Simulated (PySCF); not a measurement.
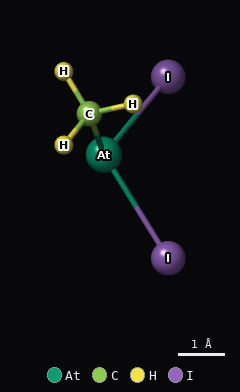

CH₃AtI₂, before the relaxation. Style: ball-and-stick. Shown from a free direction.

Computed with RKS BP86, At def2-SVP with ECP60, C def2-SVP, H def2-SVP, I def2-SVP with ECP28; non-relativistic Hamiltonian with scalar-relativistic core potentials; density fitting in PySCF.

The input:
```
mol = gto.M(atom='''
At     0.60508     0.00000     0.51339
C      2.65818     0.00000    -0.23421
H      2.64798     0.00000    -1.32411
H      3.17538     0.89000     0.12429
H      3.17538    -0.89000     0.12429
I     -0.66202     2.19470    -0.40941
I     -0.66202    -2.19470    -0.40941''',
    basis={'At': 'def2-SVP', 'C': 'def2-SVP', 'H': 'def2-SVP', 'I': 'def2-SVP'},
    ecp={'At': 'def2-SVP', 'I': 'def2-SVP'},
    charge=0, spin=0)
mf = dft.RKS(mol, xc='B88,P86')
mf.grids.atom_grid = (50, 194)  # f atoms: at least (60, 302), unpruned
mf = mf.density_fit()  # At def2-universal-JKFIT, C def2-universal-JKFIT, H def2-universal-JKFIT, I def2-universal-JKFIT
mf.conv_tol = 1e-08; mf.max_cycle = 55
mf.kernel(dm0)
# quasi-Newton relaxation in Cartesian coordinates to a largest gradient under 0.00045 Eh/bohr, steps kept in the point group
```

Command:
```bash
OMP_NUM_THREADS=2 python run.py
```

What does the optimiser find from here?

Over 16 geometry steps the energy falls by 60.7 kcal/mol. The largest force component goes from 3.8 to 0.0085 eV/Å. The largest moves after the best rigid fit, 1.17 Å, are those of I6 and I7. Largest moves by element: I 1.17 Å, At 0.75 Å, H 0.42 Å, C 0.24 Å. Near-neighbour distances that change, for instance: At1–I6 2.697 → 3.022 Å, At1–C2 2.185 → 2.300 Å, C2–H3 1.090 → 1.103 Å. Bond angles that change, for instance: I6–At1–I7 108.9° → 177.7°, C2–At1–I6 108.9° → 91.1°, At1–C2–H4 109.5° → 104.3°. Cost: 92 s on 2 threads of Arm Neoverse V2, with other jobs on the host, peak memory 0.74 GiB.

The structure at the end:

```xyz
7

At    0.1514    0.0000   -0.0866
C     2.4391    0.0000   -0.3211
H     2.6326    0.0000   -1.4068
H     2.7655    0.9269    0.1819
H     2.7655   -0.9269    0.1819
I     0.0919    3.0215   -0.0822
I     0.0919   -3.0215   -0.0822
```

After the run, drawn alike:

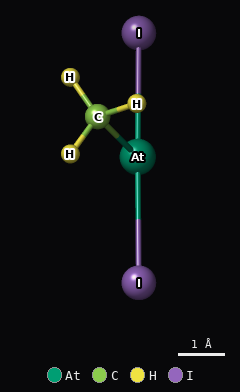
